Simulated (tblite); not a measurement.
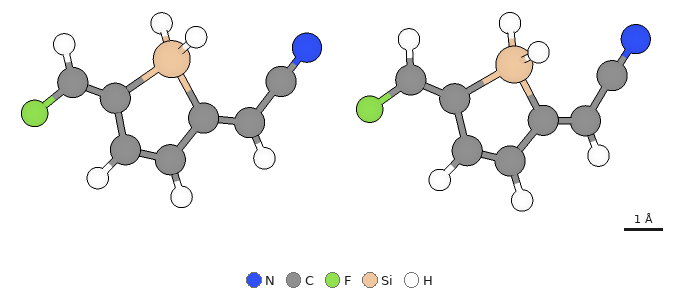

Two geometries of C$_{7}$H$_{6}$FNSi, drawn at one scale. One is the start of a relaxation, the other its converged end. Style: ball-and-stick. Shown at a tilt.

Computed with GFN2-xTB geometry optimisation, gas phase (tblite). 

### Which of the two is the end point?

The left one is the relaxed one. Over 81 geometry steps the energy falls by 0.531 eV. The largest move after the best rigid fit is that of an H atom, 0.52 Å. Largest moves by element: H 0.52 Å, N 0.40 Å, F 0.40 Å, C 0.31 Å, Si 0.27 Å. Among the contacts that change: C–C 1.278 → 1.347 Å, C–H 1.122 → 1.080 Å, C–Si 1.858 → 1.895 Å, C–C 1.314 → 1.348 Å. Bond angles that change, for instance: F–C–H 121.6° → 111.7°, C–C–H 116.5° → 125.4°, C–C–C 129.9° → 123.2°. Cost: 1.2 s on 1 thread of Arm Neoverse N1, on a shared host.
